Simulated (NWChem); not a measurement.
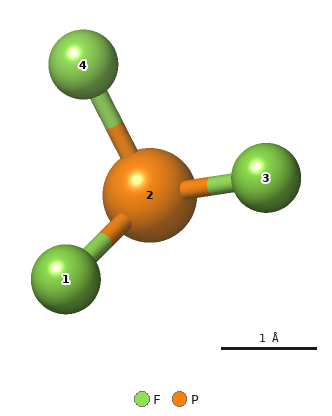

Figure 1. The structure (ball-and-stick view, seen at a tilt; atoms are numbered from 1 in the order of the input). Bond lengths as drawn: F–P 1.57 Å.

Energy and gradient calculation of PF3 (part 1 of 4)

- system: PF3, SMILES FP(F)F
- method: B3LYP/6-31G*, RKS (NWChem 7.3.0)

The geometry comes from this level: PBE0-D4/def2-TZVP.

### Input file
```
start f3p
title "F3P"
memory 2200 mb
geometry units angstroms noautosym nocenter noautoz
   F      0.834400    -0.663200     0.874500
   P     -0.297500     0.314600     0.392300
   F     -1.061900    -0.696500    -0.536900
   F      0.525000     1.045200    -0.730000
end
basis spherical bse
   * library 6-31G*
end
dft
   xc b3lyp
   grid xfine
   convergence energy 1e-08
   maxiter 100
   mulliken
end
task dft gradient
```

Run as:
```bash
nwchem f3p.nw > f3p.out
```

### Log
```
Northwest Computational Chemistry Package (NWChem) 7.3.0
             --------------------------------------------------------

           Job information
           ---------------

    nwchem branch   = 7.3.0
    use scalapack   = T
    input           = f3p.nw
    prefix          = f3p.
    data base       = ./f3p.db
    status          = startup
    nproc           =        1

           Memory information
           ------------------

    heap     =     72089598 doubles =      550.0 Mbytes
    stack    =     72089595 doubles =      550.0 Mbytes
    global   =    144179200 doubles =     1100.0 Mbytes (distinct from heap & stack)
    total    =    288358393 doubles =     2200.0 Mbytes
    verify   = yes
    hardfail = no

           Directory information
           ---------------------

  0 permanent = .
  0 scratch   = .

                                NWChem Input Module
                                -------------------

                                        F3P
                                        ---

 Scaling coordinates for geometry "geometry" by  1.889725989
 (inverse scale =  0.529177249)

                             Geometry "geometry" -> ""
                             -------------------------

 Output coordinates in angstroms (scale by  1.889725989 to convert to a.u.)

  No.       Tag          Charge          X              Y              Z
 ---- ---------------- ---------- -------------- -------------- --------------
    1 F                    9.0000     0.83440000    -0.66320000     0.87450000
    2 P                   15.0000    -0.29750000     0.31460000     0.39230000
    3 F                    9.0000    -1.06190000    -0.69650000    -0.53690000
    4 F                    9.0000     0.52500000     1.04520000    -0.73000000

      Atomic Mass
      -----------

      F                 18.998400
      P                 30.973760

 Effective nuclear repulsion energy (a.u.)     190.7621063181

            Nuclear Dipole moment (a.u.)
            ----------------------------
        X                 Y               Z
 ---------------- ---------------- ----------------
    -3.3731608896     3.5687475294     4.4463362785

            XYZ format geometry
            -------------------
     4
 geometry
 F                     0.83440000    -0.66320000     0.87450000
 P                    -0.29750000     0.31460000     0.39230000
 F                    -1.06190000    -0.69650000    -0.53690000
 F                     0.52500000     1.04520000    -0.73000000

 ==============================================================================
                                internuclear distances
 ------------------------------------------------------------------------------
       center one      |      center two      | atomic units |  angstroms
 ------------------------------------------------------------------------------
    2 P                |   1 F                |     2.96982  |     1.57156
    3 F                |   2 P                |     2.96996  |     1.57164
    4 F                |   2 P                |     2.96984  |     1.57157
 ------------------------------------------------------------------------------
                         number of included internuclear distances:          3
 ==============================================================================

 ==============================================================================
                                 internuclear angles
 ------------------------------------------------------------------------------
        center 1       |       center 2       |       center 3       |  degrees
 ------------------------------------------------------------------------------
    1 F                |   2 P                |   3 F                |    97.55
    1 F                |   2 P                |   4 F                |    97.55
    3 F                |   2 P                |   4 F                |    97.55
 ------------------------------------------------------------------------------
                            number of included internuclear angles:          3
 ==============================================================================

 Summary of "ao basis" -> "" (spherical)
 ------------------------------------------------------------------------------
       Tag                 Description            Shells   Functions and Types
 ---------------- ------------------------------  ------  ---------------------
 *                           6-31G*                   on all atoms

                                 NWChem DFT Module
                                 -----------------

                                        F3P

                      Basis "ao basis" -> "ao basis" (spherical)
                      -----
  [basis functions not shown]

 Summary of "ao basis" -> "ao basis" (spherical)
 ------------------------------------------------------------------------------
       Tag                 Description            Shells   Functions and Types
 ---------------- ------------------------------  ------  ---------------------
 F                           6-31G*                  6       14   3s2p1d
 P                           6-31G*                  8       18   4s3p1d

 Summary of "ao basis" -> "ao basis" (spherical)
 ------------------------------------------------------------------------------
       Tag                 Description            Shells   Functions and Types
 ---------------- ------------------------------  ------  ---------------------
 F                           6-31G*                  6       14   3s2p1d
 P                           6-31G*                  8       18   4s3p1d

  Caching 1-el integrals
  itol2e modified to match energy
  convergence criterion.
  tol_rho modified to match energy
  convergence criterion.

            General Information
            -------------------
          SCF calculation type: DFT
          Wavefunction type:  closed shell.
          No. of atoms     :     4
          No. of electrons :    42
           Alpha electrons :    21
            Beta electrons :    21
          Charge           :     0
          Spin multiplicity:     1
          Use of symmetry is: off; symmetry adaption is: off
          Maximum number of iterations: 100
          AO basis - number of functions:    60
                     number of shells:    26
          Convergence on energy requested:  1.00D-08
          Convergence on density requested:  1.00D-05
          Convergence on gradient requested:  5.00D-04

              XC Information
              --------------
                         B3LYP Method XC Potential
                     Hartree-Fock (Exact) Exchange  0.200
                        Slater Exchange Functional  0.800 local
                    Becke 1988 Exchange Functional  0.720 non-local
              Lee-Yang-Parr Correlation Functional  0.810
                  VWN I RPA Correlation Functional  0.190 local

             Grid Information
             ----------------
          Grid used for XC integration:  xfine
          Radial quadrature: Mura-Knowles
          Angular quadrature: Lebedev.
          Tag              B.-S. Rad. Rad. Pts. Rad. Cut. Ang. Pts.
          ---              ---------- --------- --------- ---------
          F                   0.50      100           7.0      1454
          P                   1.00      125           6.0      1454
          Grid pruning is: on
          Number of quadrature shells:   425
          Spatial weights used:  Erf1

          Convergence Information
          -----------------------
          Convergence aids based upon iterative change in
          total energy or number of iterations.
          Levelshifting, if invoked, occurs when the
          HOMO/LUMO gap drops below (HL_TOL):  1.00D-02
          DIIS, if invoked, will attempt to extrapolate
          using up to (NFOCK): 10 stored Fock matrices.

                    Damping( 0%)  Levelshifting(0.5)       DIIS
                  --------------- ------------------- ---------------
          dE  on:    start            ASAP                start
          dE off:    2 iters        100 iters           100 iters

      Screening Tolerance Information
      -------------------------------
          Density screening/tol_rho:  1.00D-11
          AO Gaussian exp screening on grid/accAOfunc:  18
          CD Gaussian exp screening on grid/accCDfunc:  20
          XC Gaussian exp screening on grid/accXCfunc:  20
          Schwarz screening/accCoul:  1.00D-09

      Superposition of Atomic Density Guess
      -------------------------------------

 Sum of atomic energies:        -638.74712293

      Non-variational initial energy
      ------------------------------

 Total energy =    -639.430310
 1-e energy   =   -1269.257933
 2-e energy   =     439.065517
 HOMO         =      -0.321915
 LUMO         =       0.086039

   Time after variat. SCF:      0.3

     ---------------------------------------------
      Total Density - Mulliken Population Analysis
     ---------------------------------------------

    Atom       Charge   Shell Charges
 -----------   ------   -------------------------------------------------------
    1 F    9     9.55   2.00  0.95  3.43  0.99  2.17  0.01
    2 P   15    13.35   2.00  2.00  5.97  1.11  1.19  0.59  0.29  0.20
    3 F    9     9.55   2.00  0.95  3.43  0.99  2.17  0.01
    4 F    9     9.55   2.00  0.95  3.43  0.99  2.17  0.01
   Time prior to 1st pass:      0.3

 Grid_pts file          = ./f3p.gridpts.0
 Record size in doubles =  12289        No. of grid_pts per rec  =   3070
 Max. records in memory =    223        Max. recs in file   = *********

           Memory utilization after 1st SCF pass:
           Heap Space remaining (MW):       35.79            35791686
          Stack Space remaining (MW):       72.09            72089140

   convergence    iter        energy       DeltaE   RMS-Dens  Diis-err    time
 ---------------- ----- ----------------- --------- --------- ---------  ------
 d= 0,ls=0.0,diis     1   -640.8504439228 -8.32D+02  2.23D-02  9.27D-01     1.3
 d= 0,ls=0.0,diis     2   -640.7964698280  5.40D-02  1.14D-02  1.75D+00     2.1
 d= 0,ls=0.0,diis     3   -640.9475074038 -1.51D-01  1.61D-03  2.49D-02     3.0
 d= 0,ls=0.0,diis     4   -640.9493275370 -1.82D-03  3.89D-04  1.02D-03     4.1
 d= 0,ls=0.0,diis     5   -640.9494261099 -9.86D-05  1.78D-05  5.20D-07     5.3
 d= 0,ls=0.0,diis     6   -640.9494261686 -5.87D-08  2.53D-06  1.29D-08     6.3
 d= 0,ls=0.0,diis     7   -640.9494261694 -7.54D-10  8.80D-07  1.26D-08     7.3

         Total DFT energy =     -640.949426169366
      One electron energy =    -1269.274421534521
           Coulomb energy =      492.375297867709
    Exchange-Corr. energy =      -54.812408820631
 Nuclear repulsion energy =      190.762106318077

 Numeric. integr. density =       42.000000002062

     Total iterative time =      6.9s

                       DFT Final Molecular Orbital Analysis
                       ------------------------------------

 Vector    1  Occ=2.000000D+00  E=-7.724053D+01
              MO Center= -3.0D-01,  3.1D-01,  3.9D-01, r^2= 4.1D-03
   Bfn.  Coefficient  Atom+Function         Bfn.  Coefficient  Atom+Function
  ----- ------------  ---------------      ----- ------------  ---------------
    15      0.996718  2 P  s

 Vector    2  Occ=2.000000D+00  E=-2.472408D+01
              MO Center=  3.7D-01, -3.8D-02,  2.2D-02, r^2= 1.8D+00
   Bfn.  Coefficient  Atom+Function         Bfn.  Coefficient  Atom+Function
  ----- ------------  ---------------      ----- ------------  ---------------
     1      0.664755  1 F  s                 47      0.604635  4 F  s
    33      0.427166  3 F  s

 Vector    3  Occ=2.000000D+00  E=-2.472402D+01
              MO Center=  6.7D-01,  2.1D-01,  4.6D-02, r^2= 1.4D+00
   Bfn.  Coefficient  Atom+Function         Bfn.  Coefficient  Atom+Function
  ----- ------------  ---------------      ----- ------------  ---------------
    47     -0.711804  4 F  s                  1      0.691711  1 F  s
    33     -0.068920  3 F  s

 Vector    4  Occ=2.000000D+00  E=-2.472400D+01
              MO Center= -7.4D-01, -4.9D-01, -4.6D-01, r^2= 9.2D-01
   Bfn.  Coefficient  Atom+Function         Bfn.  Coefficient  Atom+Function
  ----- ------------  ---------------      ----- ------------  ---------------
    33      0.895926  3 F  s                 47     -0.343010  4 F  s
     1     -0.263707  1 F  s

 Vector    5  Occ=2.000000D+00  E=-6.700632D+00
              MO Center= -2.9D-01,  3.1D-01,  3.9D-01, r^2= 9.0D-02
   Bfn.  Coefficient  Atom+Function         Bfn.  Coefficient  Atom+Function
  ----- ------------  ---------------      ----- ------------  ---------------
    16      1.027229  2 P  s                 15     -0.275102  2 P  s
    20      0.034769  2 P  s

 Vector    6  Occ=2.000000D+00  E=-4.864017D+00
              MO Center= -3.0D-01,  3.1D-01,  3.9D-01, r^2= 8.3D-02
   Bfn.  Coefficient  Atom+Function         Bfn.  Coefficient  Atom+Function
  ----- ------------  ---------------      ----- ------------  ---------------
    19     -0.691052  2 P  pz                18      0.686784  2 P  py
    17     -0.185103  2 P  px

 Vector    7  Occ=2.000000D+00  E=-4.864016D+00
              MO Center= -3.0D-01,  3.1D-01,  3.9D-01, r^2= 8.3D-02
   Bfn.  Coefficient  Atom+Function         Bfn.  Coefficient  Atom+Function
  ----- ------------  ---------------      ----- ------------  ---------------
    17      0.833203  2 P  px                18      0.476169  2 P  py
    19      0.250049  2 P  pz                21      0.025682  2 P  px

 Vector    8  Occ=2.000000D+00  E=-4.856727D+00
              MO Center= -3.0D-01,  3.2D-01,  4.0D-01, r^2= 8.2D-02
   Bfn.  Coefficient  Atom+Function         Bfn.  Coefficient  Atom+Function
  ----- ------------  ---------------      ----- ------------  ---------------
    19      0.666164  2 P  pz                18      0.534147  2 P  py
    17     -0.505180  2 P  px

 Vector    9  Occ=2.000000D+00  E=-1.272494D+00
              MO Center=  5.5D-02, -5.7D-02, -7.1D-02, r^2= 1.8D+00
   Bfn.  Coefficient  Atom+Function         Bfn.  Coefficient  Atom+Function
  ----- ------------  ---------------      ----- ------------  ---------------
     6      0.290546  1 F  s                 38      0.290283  3 F  s
    52      0.290508  4 F  s                  2      0.264631  1 F  s
    34      0.264376  3 F  s                 48      0.264594  4 F  s
    20      0.190017  2 P  s                  1     -0.126128  1 F  s
    33     -0.126009  3 F  s                 47     -0.126111  4 F  s

 Vector   10  Occ=2.000000D+00  E=-1.219346D+00
              MO Center=  6.0D-01,  1.1D-01,  1.7D-01, r^2= 1.6D+00
   Bfn.  Coefficient  Atom+Function         Bfn.  Coefficient  Atom+Function
  ----- ------------  ---------------      ----- ------------  ---------------
     6      0.395259  1 F  s                  2      0.372831  1 F  s
    52     -0.355387  4 F  s                 48     -0.335219  4 F  s
     1     -0.173708  1 F  s                 47      0.156184  4 F  s
    23      0.072998  2 P  pz                22     -0.070574  2 P  py
     3     -0.046588  1 F  px                19     -0.044724  2 P  pz
```

The NWChem run behind this (4 atoms in its input) needed 11 s on one thread of AMD EPYC 7R13 (Zen 3). The host was shared with other jobs.
